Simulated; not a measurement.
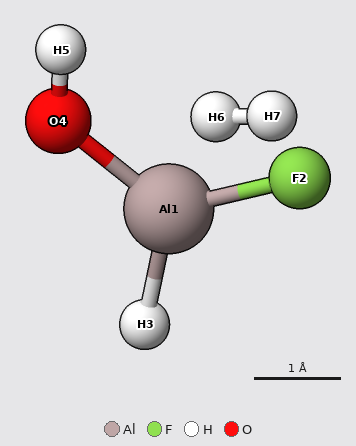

Figure 1. The input geometry (ball-and-stick view, seen at a tilt; atoms are numbered from 1 in the order of the input). Sticks mark near contacts.

**Run report: AlH₄OF, nudged elastic band**

The run: nudged elastic band of AlH₄OF. Method and program: RKS B3LYP-D4/def2-SVP.

It belongs to a series of runs on one base structure; here: band between the two ends. Figures and captions count atoms from 1; the log counts them from 0 in places.

Input file
```yaml
crystal:
  periodic: [false, false, false]
  atoms:
    - { symbol: Al, position_ang: [0.046489, -0.226431, 0.080722] }
    - { symbol: F, position_ang: [0.012672, -0.637031, 1.70211] }
    - { symbol: H, position_ang: [1.397378, 0.114958, -0.623887] }
    - { symbol: O, position_ang: [-1.365945, -0.345311, -0.848418] }
    - { symbol: H, position_ang: [-2.24587, -0.592974, -0.551936] }
    - { symbol: H, position_ang: [-0.288288, 2.129759, 0.691737] }
    - { symbol: H, position_ang: [-0.204935, 1.76993, 1.35937] }
basis:
  gaussian: { orbitals: def2-SVP }
hamiltonian:
  xc: b3lyp
  dispersion: d4
neb:
  order_check: false
  images: 5
  f_tol: 0.05
  max_iterations: 60
  final_atoms:
    - { symbol: Al, position_ang: [-0.11733836, 0.42885103, -0.14809847] }
    - { symbol: F, position_ang: [0.02553148, 0.11898252, 1.90613403] }
    - { symbol: H, position_ang: [1.20779785, -0.20493796, -0.73033264] }
    - { symbol: O, position_ang: [-1.66922861, -0.16743111, -0.54748392] }
    - { symbol: H, position_ang: [-1.86962599, -0.97702116, -1.02377354] }
    - { symbol: H, position_ang: [-0.15784301, 1.94626853, 0.41170992] }
    - { symbol: H, position_ang: [-0.06779236, 1.06818815, 1.94154263] }
  initial_path:
    images:
      - { positions_ang: [[0.046489, -0.226431, 0.080722], [0.012672, -0.637031, 1.70211], [1.397378, 0.114958, -0.623887], [-1.365945, -0.345311, -0.848418], [-2.24587, -0.592974, -0.551936], [-0.288288, 2.129759, 0.691737], [-0.204935, 1.76993, 1.35937]] }
      - { positions_ang: [[0.03085459, -0.1497687, 0.05218668], [0.00949219, -0.43264426, 1.81304953], [1.38132786, 0.08138088, -0.67831097], [-1.42511642, -0.22510352, -0.86298689], [-2.18148014, -0.67337755, -0.59933803], [-0.26958923, 2.00156629, 0.6629881], [-0.19398785, 1.61084685, 1.42210959]] }
      - { positions_ang: [[0.01522018, -0.0731064, 0.02365136], [0.00631238, -0.22825752, 1.92398905], [1.36527773, 0.04780376, -0.73273494], [-1.48428785, -0.10489604, -0.87755578], [-2.11709028, -0.7537811, -0.64674007], [-0.25089046, 1.87337359, 0.6342392], [-0.18304071, 1.45176371, 1.48484917]] }
      - { positions_ang: [[-0.00041423, 0.0035559, -0.00488396], [0.00313257, -0.02387078, 2.03492858], [1.34922759, 0.01422664, -0.78715891], [-1.54345927, 0.01531144, -0.89212466], [-2.05270041, -0.83418465, -0.6941421], [-0.23219168, 1.74518088, 0.60549029], [-0.17209356, 1.29268056, 1.54758876]] }
      - { positions_ang: [[-0.03938894, 0.14532094, -0.05262213], [0.01059887, 0.02374699, 1.99199706], [1.30208434, -0.05882822, -0.76821682], [-1.58538238, -0.04560275, -0.77724442], [-1.99167561, -0.88179682, -0.80401925], [-0.20740879, 1.8122101, 0.54089684], [-0.13732649, 1.21784976, 1.67890671]] }
      - { positions_ang: [[-0.07836365, 0.28708599, -0.1003603], [0.01806518, 0.07136475, 1.94906555], [1.25494109, -0.13188309, -0.74927473], [-1.62730549, -0.10651693, -0.66236417], [-1.9306508, -0.92940899, -0.91389639], [-0.1826259, 1.87923932, 0.47630338], [-0.10255943, 1.14301896, 1.81022467]] }
      - { positions_ang: [[-0.11733836, 0.42885103, -0.14809847], [0.02553148, 0.11898252, 1.90613403], [1.20779785, -0.20493796, -0.73033264], [-1.66922861, -0.16743111, -0.54748392], [-1.86962599, -0.97702116, -1.02377354], [-0.15784301, 1.94626853, 0.41170992], [-0.06779236, 1.06818815, 1.94154263]] }
```

Run on 1 thread of Intel Xeon (Sapphire Rapids), 32 GiB of memory available, shared host.

Command:
```bash
dft run input.yaml --threads 1 --pin off --max-ram 2048MiB --backend cpu --events-out ev --progress --plain --runs-dir out
```

What the program printed
```
Engine: dft, x86_64-unknown-linux-gnu
Functional definition: B3LYP
  parameter a0 = 0.2
  parameter ax = 0.72
  parameter ac = 0.81
  exchange = (1 - a0 - ax)*slater_x + ax*b88_x + a0*exact_x
  correlation = (1 - ac)*vwn_rpa_c + ac*lyp_c
658 factors; integrals over basis functions are off by at most 4.4e-4 eV
mean field evaluation 1: about -11416.5500 eV, gradient 6.4e1 eV
mean field evaluation 2: about -11396.2882 eV, gradient 1.2e2 eV
mean field evaluation 4: about -11423.3019 eV, gradient 8.4e0 eV
mean field evaluation 8: about -11423.4139 eV, gradient 1.3e-2 eV
mean field -11423.41387055 eV, -419.8027166748 hartree, gradient 6.4e-5 eV, S^2 0.000000; 0 other end points of the search recorded, 0 dependent functions left out
the calculation of the forces begins
reference -11423.41409428 eV, -419.8027248965 hartree; 17, 17 occupied and 49, 49 virtual orbitals, 658 factors
660 factors; integrals over basis functions are off by at most 1.6e-3 eV
mean field evaluation 16: about -11421.7490 eV, gradient 1.2e1 eV
mean field -11422.06638042 eV, -419.7531973260 hartree, gradient 1.5e-5 eV, S^2 0.000000; 0 other end points of the search recorded, 0 dependent functions left out
[... from here on the field's lines of each further geometry are left out, up to the last ...]
NEB iter   1: max|band force component| = 2.690e0 eV/Å  barrier→ = 2.0144 eV  barrier← = 0.6618 eV  Δτ_max = 0.2000 Å  (158 SCF iters)
NEB iter   2: max|band force component| = 2.680e0 eV/Å  barrier→ = 1.4269 eV  barrier← = 0.0743 eV  Δτ_max = 0.1001 Å  (138 SCF iters)
NEB iter   3: max|band force component| = 1.101e0 eV/Å  barrier→ = 1.3979 eV  barrier← = 0.0453 eV  Δτ_max = 0.1577 Å  (127 SCF iters)
NEB iter   4: max|band force component| = 2.481e0 eV/Å  barrier→ = 1.3936 eV  barrier← = 0.0409 eV  Δτ_max = 0.0811 Å  (129 SCF iters)
NEB iter   5: max|band force component| = 4.748e-1 eV/Å  barrier→ = 1.3903 eV  barrier← = 0.0377 eV  CI = image 5  Δτ_max = 0.1060 Å  (129 SCF iters)
NEB iter   6: max|band force component| = 2.950e-1 eV/Å  barrier→ = 1.3867 eV  barrier← = 0.0340 eV  CI = image 5  Δτ_max = 0.1128 Å  (123 SCF iters)
NEB iter   7: max|band force component| = 1.880e-1 eV/Å  barrier→ = 1.3853 eV  barrier← = 0.0327 eV  CI = image 5  Δτ_max = 0.1698 Å  (123 SCF iters)
NEB iter   8: max|band force component| = 6.034e-1 eV/Å  barrier→ = 1.3847 eV  barrier← = 0.0320 eV  CI = image 5  Δτ_max = 0.0826 Å  (124 SCF iters)
NEB iter   9: max|band force component| = 2.800e-1 eV/Å  barrier→ = 1.3844 eV  barrier← = 0.0318 eV  CI = image 5  Δτ_max = 0.0652 Å  (126 SCF iters)
NEB iter  10: max|band force component| = 3.087e-1 eV/Å  barrier→ = 1.3845 eV  barrier← = 0.0319 eV  CI = image 5  Δτ_max = 0.0324 Å  (118 SCF iters)
NEB iter  11: max|band force component| = 2.211e-1 eV/Å  barrier→ = 1.3846 eV  barrier← = 0.0320 eV  CI = image 5  Δτ_max = 0.0326 Å  (120 SCF iters)
NEB iter  12: max|band force component| = 1.950e-1 eV/Å  barrier→ = 1.3846 eV  barrier← = 0.0319 eV  CI = image 5  Δτ_max = 0.0323 Å  (121 SCF iters)
NEB iter  13: max|band force component| = 2.273e-1 eV/Å  barrier→ = 1.3846 eV  barrier← = 0.0319 eV  CI = image 5  Δτ_max = 0.0164 Å  (123 SCF iters)
NEB iter  14: max|band force component| = 1.923e-1 eV/Å  barrier→ = 1.3845 eV  barrier← = 0.0319 eV  CI = image 5  Δτ_max = 0.0162 Å  (109 SCF iters)
NEB iter  15: max|band force component| = 8.388e-2 eV/Å  barrier→ = 1.3845 eV  barrier← = 0.0319 eV  CI = image 5  Δτ_max = 0.0323 Å  (116 SCF iters)
NEB iter  16: max|band force component| = 7.670e-2 eV/Å  barrier→ = 1.3845 eV  barrier← = 0.0319 eV  CI = image 5  Δτ_max = 0.0323 Å  (118 SCF iters)
NEB iter  17: max|band force component| = 8.449e-2 eV/Å  barrier→ = 1.3845 eV  barrier← = 0.0319 eV  CI = image 5  Δτ_max = 0.0162 Å  (120 SCF iters)
NEB iter  18: max|band force component| = 7.157e-2 eV/Å  barrier→ = 1.3845 eV  barrier← = 0.0319 eV  CI = image 5  Δτ_max = 0.0324 Å  (118 SCF iters)
NEB iter  19: max|band force component| = 6.927e-2 eV/Å  barrier→ = 1.3845 eV  barrier← = 0.0319 eV  CI = image 5  Δτ_max = 0.0323 Å  (123 SCF iters)
NEB iter  20: max|band force component| = 5.874e-2 eV/Å  barrier→ = 1.3845 eV  barrier← = 0.0319 eV  CI = image 5  Δτ_max = 0.0325 Å  (124 SCF iters)
NEB iter  21: max|band force component| = 7.289e-2 eV/Å  barrier→ = 1.3845 eV  barrier← = 0.0319 eV  CI = image 5  Δτ_max = 0.0162 Å  (121 SCF iters)
the calculation of the forces begins
reference -11422.94313095 eV, -419.7854173133 hartree; 17, 17 occupied and 49, 49 virtual orbitals, 658 factors
662 factors; integrals over basis functions are off by at most 1.7e-3 eV
mean field evaluation 832: about -11422.0329 eV, gradient 1.6e-5 eV
mean field -11422.03291716 eV, -419.7519675738 hartree, gradient 1.9e-5 eV, S^2 0.000000; 1 other end points of the search recorded, 0 dependent functions left out
the calculation of the forces begins
reference -11422.03314344 eV, -419.7519758892 hartree; 17, 17 occupied and 49, 49 virtual orbitals, 662 factors
NEB iter  22: max|band force component| = 3.444e-2 eV/Å  barrier→ = 1.3845 eV  barrier← = 0.0319 eV  CI = image 5  Δτ_max = 0.0000 Å  (230 SCF iters)
```

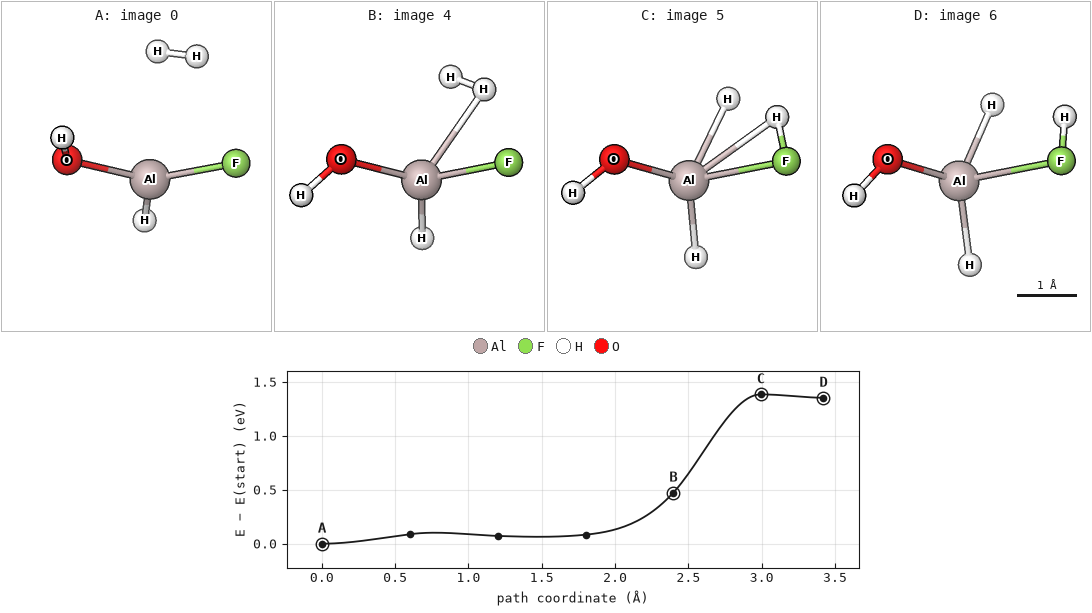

Figure 2. Images of the last band (counted from 0; ball-and-stick, seen at a tilt) above the energy along the path; the line is a cubic interpolation that uses the forces. The highest image is number 5, 1.384 eV above the start and 0.032 eV above the end (the climbing image); the end lies 1.353 eV above the start. A further maximum stands at image 1, 0.088 eV from the start, so the path isn't one elementary step. The path is 3.42 Å long. The band converged in 22 iterations.

```
Total energy: -11422.16238672 eV, -419.7567254923 hartree
Atom 0 at    -0.109725     0.312350    -0.040785 Å, force    -0.000305    -0.000029    -0.000169 eV/Å
Atom 1 at     0.028104     0.152723     1.909075 Å, force     0.000165    -0.000246     0.000262 eV/Å
Atom 2 at     1.228703    -0.171833    -0.710819 Å, force     0.000042    -0.000018     0.000083 eV/Å
Atom 3 at    -1.666532    -0.202294    -0.498711 Å, force     0.000012     0.000087     0.000027 eV/Å
Atom 4 at    -1.906009    -0.906761    -1.105217 Å, force     0.000122     0.000043    -0.000020 eV/Å
Atom 5 at    -0.159196     1.866923     0.606638 Å, force    -0.000041    -0.000000    -0.000068 eV/Å
Atom 6 at    -0.063844     1.161791     1.649517 Å, force     0.000005     0.000164    -0.000116 eV/Å
Dipole moment:     0.029239    -0.082255    -0.073854 e Å
this run last wrote the band of iteration 22 to [file]
```

The last band as extended XYZ (Å, eV, eV/Å)
```
7
Properties=species:S:1:pos:R:3:forces:R:3 image=0 energy=-11423.54666
Al    0.0465   -0.2264    0.0807   -0.0085   0.0067   0.0071
F     0.0127   -0.6370    1.7021    0.0036   0.0005  -0.0041
H     1.3974    0.1150   -0.6239    0.0033  -0.0050  -0.0003
O    -1.3659   -0.3453   -0.8484   -0.0009   0.0014  -0.0081
H    -2.2459   -0.5930   -0.5519    0.0010  -0.0043   0.0015
H    -0.2883    2.1298    0.6917   -0.0012  -0.0069   0.0042
H    -0.2049    1.7699    1.3594    0.0026   0.0076  -0.0003
7
Properties=species:S:1:pos:R:3:forces:R:3 image=1 energy=-11423.45867
Al    0.0610   -0.2552    0.1957   -0.0085   0.0027  -0.0018
F     0.1722   -0.7007    1.8004   -0.0255  -0.0002  -0.0140
H     1.3818    0.0315   -0.5868    0.0363   0.0099   0.0236
O    -1.4036   -0.2419   -0.6043    0.0754   0.0344  -0.1328
H    -2.2659   -0.5320   -0.8805   -0.0784  -0.0342   0.1182
H    -0.5268    2.0184    0.6448    0.0098  -0.0073  -0.0033
H    -0.0673    1.8927    1.2405   -0.0091  -0.0052   0.0100
7
Properties=species:S:1:pos:R:3:forces:R:3 image=2 energy=-11423.47473
Al    0.0005   -0.2818    0.2624    0.0056   0.0022  -0.0028
F     0.2016   -0.6181    1.8810    0.0058   0.0218   0.0111
H     1.2918   -0.1139   -0.6137   -0.0244   0.0002  -0.0108
O    -1.5911   -0.3114   -0.3142   -0.0274  -0.0304   0.0402
H    -1.9659   -0.4012   -1.1913    0.0340   0.0269  -0.0383
H    -0.5573    2.0029    0.6198    0.0111  -0.0086   0.0052
H    -0.0281    1.9365    1.1658   -0.0048  -0.0121  -0.0046
7
Properties=species:S:1:pos:R:3:forces:R:3 image=3 energy=-11423.46296
Al   -0.0674   -0.1908    0.2232    0.0249  -0.0568   0.0027
F     0.1086   -0.3661    1.8774    0.0112  -0.0842   0.0151
H     1.2198   -0.0893   -0.6683   -0.0049   0.0059   0.0135
O    -1.6436   -0.3440   -0.3786   -0.0167  -0.0530   0.0501
H    -1.9491   -0.6459   -1.2361    0.0044   0.0585  -0.0371
H    -0.2128    2.0989    0.6602   -0.0147   0.0486  -0.0255
H    -0.1040    1.7502    1.3318   -0.0043   0.0810  -0.0189
7
Properties=species:S:1:pos:R:3:forces:R:3 image=4 energy=-11423.07356
Al   -0.0895    0.0564    0.1361    0.0557  -0.7298   0.4989
F     0.0457   -0.0998    1.8470    0.0623  -0.7076  -0.1772
H     1.2249   -0.1196   -0.7049   -0.0101   0.1654   0.0096
O    -1.6532   -0.1847   -0.4871    0.0376   0.0305   0.0435
H    -1.9171   -0.8536   -1.1249   -0.0221   0.1273  -0.0413
H    -0.1603    1.9362    0.7397   -0.0207   0.2032   0.3695
H    -0.0991    1.4780    1.4039   -0.1027   0.9110  -0.7030
7
Properties=species:S:1:pos:R:3:forces:R:3 image=5 energy=-11422.16216
Al   -0.1097    0.3124   -0.0408   -0.0003   0.0000  -0.0002
F     0.0281    0.1527    1.9091    0.0002  -0.0002   0.0003
H     1.2287   -0.1718   -0.7108    0.0000   0.0000   0.0001
O    -1.6665   -0.2023   -0.4987    0.0000   0.0001   0.0000
H    -1.9060   -0.9068   -1.1052    0.0001   0.0000   0.0000
H    -0.1592    1.8669    0.6066    0.0000   0.0000  -0.0001
H    -0.0638    1.1618    1.6495    0.0000   0.0002  -0.0001
7
Properties=species:S:1:pos:R:3:forces:R:3 image=6 energy=-11422.19403
Al   -0.1173    0.4289   -0.1481    0.0047   0.0110  -0.0028
F     0.0255    0.1190    1.9061   -0.0008   0.0167  -0.0034
H     1.2078   -0.2049   -0.7303    0.0002  -0.0035  -0.0008
O    -1.6692   -0.1674   -0.5475   -0.0082   0.0020  -0.0001
H    -1.8696   -0.9770   -1.0238    0.0031  -0.0039  -0.0010
H    -0.1578    1.9463    0.4117   -0.0003  -0.0067  -0.0062
H    -0.0678    1.0682    1.9415    0.0014  -0.0155   0.0143
```

Summary

| quantity | value |
| --- | --- |
| outcome | converged |
| highest image above the start | 1.385 eV |
| highest image above the end | 0.032 eV |
| wall time | 2.7 min |
| peak memory | 0.14 GiB |

Whether the highest image is a saddle point, and of what order, was not checked.
